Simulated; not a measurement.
The input:

```
crystal:
  lattice:
    - [3.4937461476, 0.0, 0.0]
    - [0.0, 3.4937461476, 0.0]
    - [0.0, 0.0, 6.3481997291]
  atoms:
    - { symbol: Sr, position: [0.5, 0.5, 0.5] }
    - { symbol: Nb, position: [0.5, 0.5, 0.0], spin: 0.48 }
    - { symbol: B, position: [0.0, 0.0, 0.5] }
    - { symbol: B, position: [0.0, 0.0, 0.0] }
basis:
  ecutwfc: 420
kpoints:
  mp_grid: { grid: [14, 14, 8] }
  band_path:
    path:
      - [[0.0, 0.0, 0.0], [0.0, 0.5, 0.0], [0.5, 0.5, 0.0], [0.0, 0.0, 0.0], [0.0, 0.0, 0.5], [0.0, 0.5, 0.5], [0.5, 0.5, 0.5], [0.0, 0.0, 0.5]]
      - [[0.0, 0.5, 0.0], [0.0, 0.5, 0.5]]
      - [[0.5, 0.5, 0.0], [0.5, 0.5, 0.5]]
    npoints: 14
hamiltonian:
  xc: pbe
scf:
  occupations: { method: gaussian, width: 0.1 }
  n_extra_bands: 10
output:
  forces: true
  stress: true
  eigenvalues: true
  populations: true
  dos: { projected: true, de: 0.02, nscf_kmesh: { grid: [17, 17, 10] } }
  bader: true
  write_density: true
  write_potential: true
  elf: true
  volumetric_format: npy
magnetization:
  spin_polarized: true
checkpoint:
  read: start.run
  write: ck
  compress: false
  write_wavefunctions: false
  write_every: 100000
```

Command:
```bash
dft run input.yaml --threads 1 --pin off --max-ram 2560MiB --backend cpu --events-out ev --progress --plain --runs-dir out
```

What will the band structure and density of states look like? The path is Γ–X–M–Γ–Z–R–A–Z|X–R|M–A.

A metal: 4 spin-up and 3 spin-down bands cross the Fermi level along this path. At Z the nearest levels lie 0.37 eV below and 1.04 eV above the Fermi level. The density of states at the Fermi level is about 3 per eV and cell (mean within 0.25 eV), or 0.76 per atom. By projected weight, the states within 0.3 eV of the Fermi level are Nb 4d (45 %) and B 2p (45 %).

The structure is an invented one, so it need not be a known or stable phase.

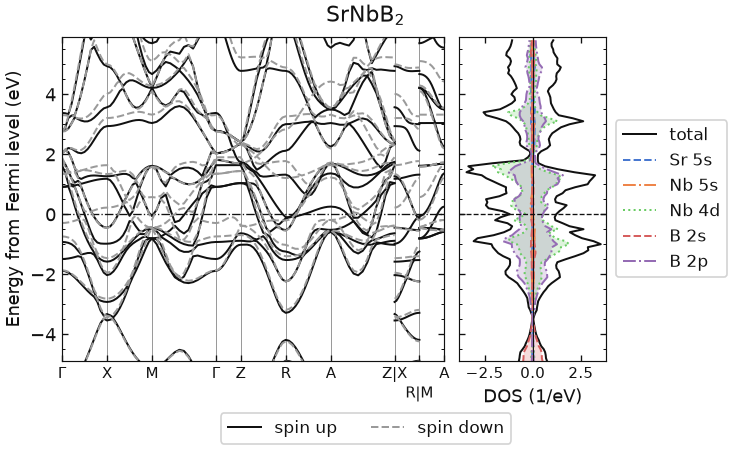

Band structure and density of states. Energies are counted from the Fermi level. The partial curves are projected on Löwdin-orthogonalised atomic shells. Spin-down states are drawn negative.

Time and hardware: the run behind this (4 atoms in its input, 3 SCF iterations) took 2.1 min on one thread of Arm Neoverse V2, with a peak memory of 0.71 GiB. The host was shared with other jobs. The program was a development build.
